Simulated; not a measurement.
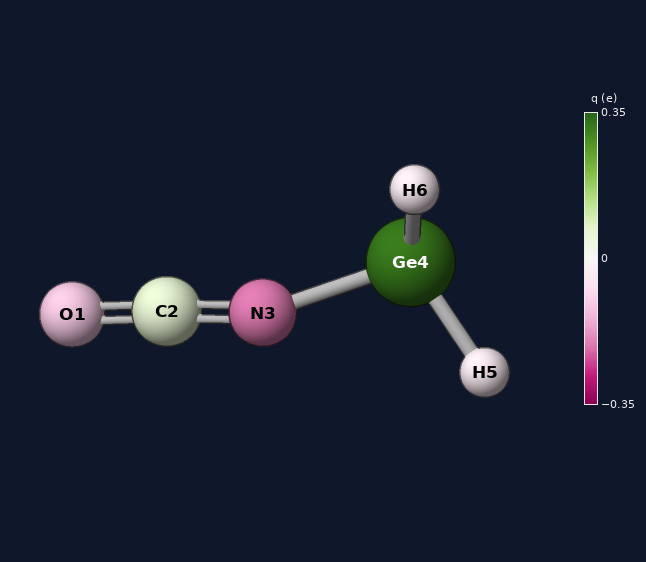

Atoms are coloured by their Mulliken charges. Charge 0, doublet. Computed geometry: PBE-D4/def2-SVP optimisation. No frequency run is at hand to confirm it as a minimum. Level of theory: UKS PBE-D4/def2-SVP.

Which atom carries the highest charge (most positive or least negative)?

Ge4 (0.32 e).

And the lowest?

N3 (−0.20 e).

Give the Mulliken charges atom by atom.

```
atom  value (e)
  O1      −0.11
  C2       0.06
  N3      −0.20
 Ge4       0.32
  H5      −0.03
  H6      −0.03
```

Mulliken values depend strongly on the basis set and can even reverse the polarity of a bond.

Cost: the run behind this (6 atoms in its input) took 20 s of wall time on 4 threads of Arm Neoverse V1. The host was shared, and the program was a development build.
